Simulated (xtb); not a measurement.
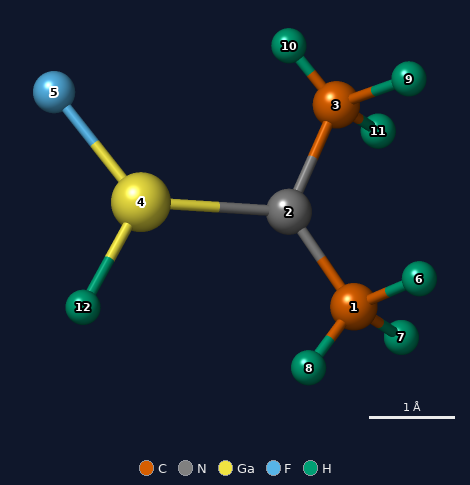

The structure as given in the input (ball-and-stick view, seen at a tilt; atoms are numbered from 1 in the order of the input). Sticks mark near contacts. Bond lengths as drawn: C–H 0.90 to 1.23 Å, C–N 1.37 to 1.52 Å, F–Ga 1.69 Å, Ga–H 1.56 Å and Ga–N 1.85 Å.

## Run report: C₂H₇FGaN, geometry relaxation (part 1 of 3)

C₂H₇FGaN, SMILES C[N](C)[GaH][F], computed with GFN0-xTB (xtb 6.7.1).

### Input file (struc.xyz)
```
12
start
C     -0.92617000    -1.01392000     0.29807000
N     -0.01562000    -0.04666000    -0.04336000
C      1.35145000     0.02061000     0.61684000
Ga    -0.35080000     1.27481000    -1.28736000
F      0.79590000     2.37859000    -1.85599000
H     -1.11559000    -0.80197000     1.33824000
H     -0.57373000    -2.08042000     0.30419000
H     -1.78696000    -0.87107000    -0.21896000
H      1.04463000     0.26913000     1.77948000
H      1.81198000     0.76144000     0.39249000
H      1.74203000    -0.98150000     0.58101000
H     -1.71039000     1.28804000    -2.04246000
```

Machine: 1 thread of Intel Xeon @ 2.70GHz, 189 GiB of memory available, shared host.

Command:
```bash
xtb --chrg 0 -o lax --gfn 0 -- struc.xyz > struc.out 2> xtb.err
```

### What the program printed
```
* xtb version 6.7.1
   ID    Z sym.   atoms
    1    6 C      1, 3
    2    7 N      2
    3   31 Ga     4
    4    9 F      5
    5    1 H      6-12

           -------------------------------------------------
          |                Calculation Setup                |
           -------------------------------------------------

          program call               : xtb --chrg 0 -o lax --gfn 0 -- struc.xyz
          coordinate file            : struc.xyz
          omp threads                :                     1

           -------------------------------------------------
          |                 G F N 0 - x T B                 |
           -------------------------------------------------

      * Hamiltonian:
        H0-scaling (s, p, d)           2.000000    2.486800    2.270000
        zeta-weighting                 1.000000
      * Dispersion:
        s8                             2.850000
        a1                             0.800000
        a2                             4.600000
        s9                             0.000000
      * Repulsion:
        kExp                           1.500000
        rExp                           1.000000
      * Coulomb:
        alpha                          0.000000
        third order                    atomic
        anisotropic                    false
      * Polar bond correction:
        rad-shift                      0.053700
        strength                      -0.012900
        en-exp                         3.484700
        en-scale                       0.509700

          ...................................................
          :                      SETUP                      :
          :.................................................:
          :  # basis functions                  40          :
          :  # atomic orbitals                  39          :
          :  # shells                           25          :
          :  # electrons                        30          :
          :  electronic temp.          300.0000000     K    :
          :  accuracy                    1.0000000          :
          :  -> integral cutoff          0.2500000E+02      :
          :  -> integral neglect         0.1000000E-07      :
          ...................................................
  Checking positiv definite overlap ...  done.

         #    Occupation            Energy/Eh            Energy/eV
      -------------------------------------------------------------
         1        2.0000           -0.8097994             -22.0358
       ...           ...                  ...                  ...
         9        2.0000           -0.5098388             -13.8734
        10        2.0000           -0.4990335             -13.5794
        11        2.0000           -0.4611515             -12.5486
        12        2.0000           -0.4431384             -12.0584
        13        2.0000           -0.4429736             -12.0539
        14        2.0000           -0.4416984             -12.0192
        15        2.0000           -0.4075366             -11.0896 (HOMO)
        16                         -0.2449773              -6.6662 (LUMO)
        17                         -0.1633429              -4.4448
        18                         -0.1460023              -3.9729
        19                         -0.1363826              -3.7112
        20                         -0.1114941              -3.0339
       ...                                ...                  ...
        39                          1.4846061              40.3982
      -------------------------------------------------------------
                  HL-Gap            0.1625593 Eh            4.4235 eV
             Fermi-level            0.0000000 Eh            0.0000 eV

 EHT (total)                   0 d,  0 h,  0 min,  0.005 sec
 EHT setup                      ...        0 min,  0.000 sec (  2.350%)
 Coordination number            ...        0 min,  0.000 sec (  0.798%)
 EEQ model density              ...        0 min,  0.000 sec (  1.019%)
 D4 Dispersion                  ...        0 min,  0.000 sec (  3.329%)
 Integral evaluation            ...        0 min,  0.001 sec ( 28.775%)
 Cholesky factorization         ...        0 min,  0.000 sec (  1.456%)
 Zeroth order Hamiltonian       ...        0 min,  0.001 sec ( 11.944%)
 Gradient calculation           ...        0 min,  0.002 sec ( 47.023%)

         :::::::::::::::::::::::::::::::::::::::::::::::::::::
         ::                     SUMMARY                     ::
         :::::::::::::::::::::::::::::::::::::::::::::::::::::
         :: total energy             -16.187647401164 Eh    ::
         :: gradient norm              0.409605901894 Eh/a0 ::
         :: HOMO-LUMO gap              4.423462391310 eV    ::
         ::.................................................::
         :: H0 energy                -16.271126698496 Eh    ::
         :: repulsion energy           0.215272883720 Eh    ::
         :: electrostat energy        -0.105314439011 Eh    ::
         :: -> Gsolv                   0.000000000000 Eh    ::
         ::    -> Gsasa                0.000000000000 Eh    ::
         ::    -> Gshift               0.000000000000 Eh    ::
         :: dispersion energy         -0.002981046358 Eh    ::
         :: short-range corr.         -0.023498101019 Eh    ::
         :: add. restraining           0.000000000000 Eh    ::
         :: total charge               0.000000000000 e     ::
         :::::::::::::::::::::::::::::::::::::::::::::::::::::

      -----------------------------------------------------------
     |                   =====================                   |
     |                        A N C O P T                        |
     |                   =====================                   |
     |               Approximate Normal Coordinate               |
     |                Rational Function Optimizer                |
      -----------------------------------------------------------
      -----------------------------------------------------------
     |                   =====================                   |
     |                        A N C O P T                        |
     |                   =====================                   |
     |               Approximate Normal Coordinate               |
     |                Rational Function Optimizer                |
      -----------------------------------------------------------

          ...................................................
          :                      SETUP                      :
          :.................................................:
          :   optimization level               lax          :
          :   max. optcycles                   200          :
          :   ANC micro-cycles                  20          :
          :   degrees of freedom                30          :
          :.................................................:
          :   RF solver                   davidson          :
          :   write xtbopt.log                true          :
          :   linear?                        false          :
          :   energy convergence         0.2000000E-04 Eh   :
          :   grad. convergence          0.2500000E-02 Eh/α :
          :   maxmium RF displ.          1.0000000          :
          :   Hlow (freq-cutoff)         0.1000000E-01      :
          :   Hmax (freq-cutoff)         5.0000000          :
          :   S6 in model hess.         20.0000000          :
          ...................................................

generating ANC from exact Hessian ...
Using Lindh-Hessian (1995)
 Shifting diagonal of input Hessian by    8.4268785060120158E-003
 Lowest  eigenvalues of input Hessian
    0.000000    0.000000    0.000000    0.000000    0.000000    0.000000
    0.010000    0.014005    0.015928    0.016825    0.023005    0.025327
    0.030366    0.037259    0.050765    0.059524    0.075081    0.104290
 Highest eigenvalues
    1.113398    1.218582    1.310013    1.446359    1.657810    1.814965

........................................................................
.............................. CYCLE    1 ..............................
........................................................................
     Diagonalization            ...        0 min,  0.000 sec
 * total energy  :   -16.1876474 Eh     change        0.0000000E+00 Eh
   gradient norm :     0.4096059 Eh/α   predicted     0.0000000E+00 (   0.00%)
   displ. norm   :     0.3159644 α      lambda       -0.1083596E+00
   maximum displ.:     0.1768896 α      in ANC's #30, #18, #24, ...

........................................................................
.............................. CYCLE    2 ..............................
........................................................................
     Diagonalization            ...        0 min,  0.000 sec
 * total energy  :   -16.2478208 Eh     change       -0.6017338E-01 Eh
   gradient norm :     0.0918280 Eh/α   predicted    -0.5958876E-01 (  -0.97%)
   displ. norm   :     0.2252120 α      lambda       -0.1299056E-01
   maximum displ.:     0.1286503 α      in ANC's #11, #18, #22, ...

........................................................................
.............................. CYCLE    3 ..............................
........................................................................
     Diagonalization            ...        0 min,  0.000 sec
 * total energy  :   -16.2557747 Eh     change       -0.7953882E-02 Eh
   gradient norm :     0.0249743 Eh/α   predicted    -0.6824726E-02 ( -14.20%)
   displ. norm   :     0.1639151 α      lambda       -0.2286647E-02
   maximum displ.:     0.0635936 α      in ANC's #8, #9, #17, ...

........................................................................
.............................. CYCLE    4 ..............................
........................................................................
     Diagonalization            ...        0 min,  0.000 sec
 * total energy  :   -16.2572578 Eh     change       -0.1483090E-02 Eh
   gradient norm :     0.0125110 Eh/α   predicted    -0.1174043E-02 ( -20.84%)
   displ. norm   :     0.1454041 α      lambda       -0.8384582E-03
   maximum displ.:     0.0869952 α      in ANC's #9, #8, #1, ...

........................................................................
.............................. CYCLE    5 ..............................
........................................................................
     Diagonalization            ...        0 min,  0.000 sec
 * total energy  :   -16.2578173 Eh     change       -0.5595861E-03 Eh
   gradient norm :     0.0095720 Eh/α   predicted    -0.4280914E-03 ( -23.50%)
   displ. norm   :     0.1336230 α      lambda       -0.4141657E-03
   maximum displ.:     0.0875070 α      in ANC's #9, #1, #7, ...

........................................................................
.............................. CYCLE    6 ..............................
........................................................................
     Diagonalization            ...        0 min,  0.000 sec
 * total energy  :   -16.2580831 Eh     change       -0.2657736E-03 Eh
   gradient norm :     0.0068372 Eh/α   predicted    -0.2107803E-03 ( -20.69%)
   displ. norm   :     0.0950836 α      lambda       -0.2002491E-03
   maximum displ.:     0.0728602 α      in ANC's #9, #1, #2, ...

........................................................................
.............................. CYCLE    7 ..............................
........................................................................
     Diagonalization            ...        0 min,  0.000 sec
 * total energy  :   -16.2582067 Eh     change       -0.1235859E-03 Eh
   gradient norm :     0.0049801 Eh/α   predicted    -0.1010282E-03 ( -18.25%)
   displ. norm   :     0.0764688 α      lambda       -0.1013990E-03
   maximum displ.:     0.0499899 α      in ANC's #9, #2, #1, ...

........................................................................
.............................. CYCLE    8 ..............................
........................................................................
     Diagonalization            ...        0 min,  0.000 sec
 * total energy  :   -16.2582742 Eh     change       -0.6754049E-04 Eh
   gradient norm :     0.0046110 Eh/α   predicted    -0.5099447E-04 ( -24.50%)
   displ. norm   :     0.0655963 α      lambda       -0.6925903E-04
   maximum displ.:     0.0469692 α      in ANC's #9, #3, #2, ...

........................................................................
.............................. CYCLE    9 ..............................
........................................................................
     Diagonalization            ...        0 min,  0.000 sec
 * total energy  :   -16.2583241 Eh     change       -0.4984477E-04 Eh
   gradient norm :     0.0037387 Eh/α   predicted    -0.3477861E-04 ( -30.23%)
   displ. norm   :     0.0664162 α      lambda       -0.5526262E-04
   maximum displ.:     0.0476491 α      in ANC's #9, #3, #4, ...

........................................................................
.............................. CYCLE   10 ..............................
........................................................................
     Diagonalization            ...        0 min,  0.000 sec
 * total energy  :   -16.2583608 Eh     change       -0.3670469E-04 Eh
   gradient norm :     0.0022080 Eh/α   predicted    -0.2775452E-04 ( -24.38%)
   displ. norm   :     0.0404251 α      lambda       -0.2239168E-04
   maximum displ.:     0.0243681 α      in ANC's #9, #3, #6, ...

........................................................................
.............................. CYCLE   11 ..............................
........................................................................
     Diagonalization            ...        0 min,  0.000 sec
 * total energy  :   -16.2583758 Eh     change       -0.1503895E-04 Eh
   gradient norm :     0.0012577 Eh/α   predicted    -0.1121321E-04 ( -25.44%)
   displ. norm   :     0.0405691 α      lambda       -0.9460037E-05
   maximum displ.:     0.0211139 α      in ANC's #6, #2, #9, ...

   *** GEOMETRY OPTIMIZATION CONVERGED AFTER 11 ITERATIONS ***

------------------------------------------------------------------------
 total energy gain   :        -0.0707284 Eh      -44.3828 kcal/mol
 total RMSD          :         0.2492174 a0        0.1319 Å
 total power (kW/mol):       -16.8815875 (step)-3220.5379 (real)
------------------------------------------------------------------------

 ANCopt (total)                0 d,  0 h,  0 min,  0.058 sec
 optimizer setup                ...        0 min,  0.000 sec (  0.172%)
 model hessian                  ...        0 min,  0.002 sec (  3.544%)
 ANC generation                 ...        0 min,  0.000 sec (  0.698%)
 coordinate transformation      ...        0 min,  0.000 sec (  0.246%)
 single point calculation       ...        0 min,  0.052 sec ( 89.607%)
 optimization log               ...        0 min,  0.001 sec (  1.838%)
 hessian update                 ...        0 min,  0.000 sec (  0.269%)
 rational function              ...        0 min,  0.001 sec (  2.399%)
```

Run time: the xtb run behind this (12 atoms in its input) took 0.12 s of wall time on one thread of Intel Xeon at 2.7 GHz. The machine was shared with other jobs.
